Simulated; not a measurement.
# Which band structure is which?

PtS₂ and PtSe₂ in single layers of one structure, both calculated with the PBEsol functional and spin–orbit coupling. They differ in one element alone, S and Se, which stand in one column of the periodic table. Each panel has its zero at its own valence-band top.

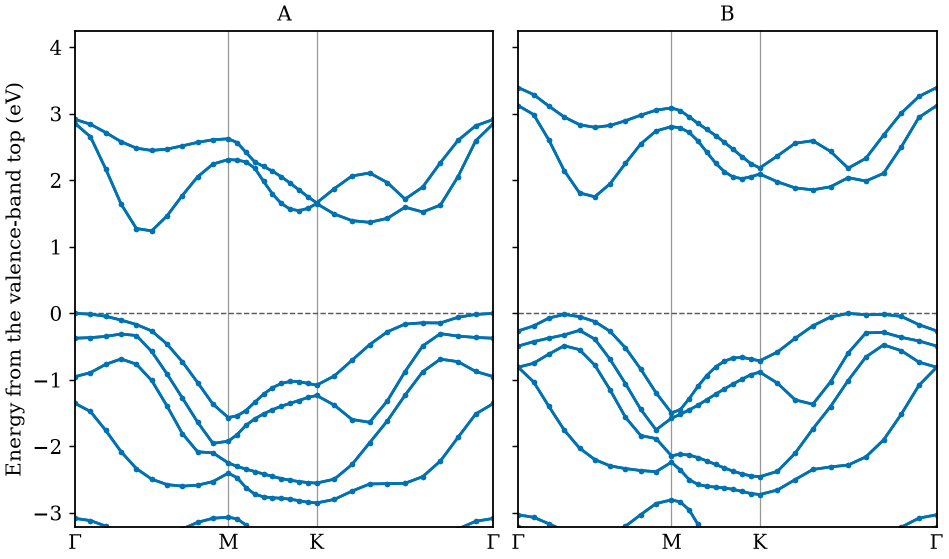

**Which panel shows which compound? The gap falls down the column in these runs.**

A is PtSe₂ and B is PtS₂.

```
compound  a (Å)  gap on the path (eV)      kind                                     valence top                               conduction bottom
    PtS₂   3.54                  1.75  indirect  between Γ and K (about 50 % of the way from Γ)  between Γ and M (about 50 % of the way from Γ)
   PtSe₂   3.70                  1.24  indirect                                               Γ  between Γ and M (about 50 % of the way from Γ)
```

Both gaps are indirect on this path. Spin–orbit coupling is included.

What the underlying runs cost (SCF and bands, PBEsol, spin-orbit, 3 atoms, k-mesh 12×12×1, cutoff 420 eV), all on 12 threads of Intel Xeon 6975P-C (Granite Rapids), shared host:

| formula | wall time |
| --- | --- |
| PtS2 | 10 s |
| PtSe2 | 13 s |
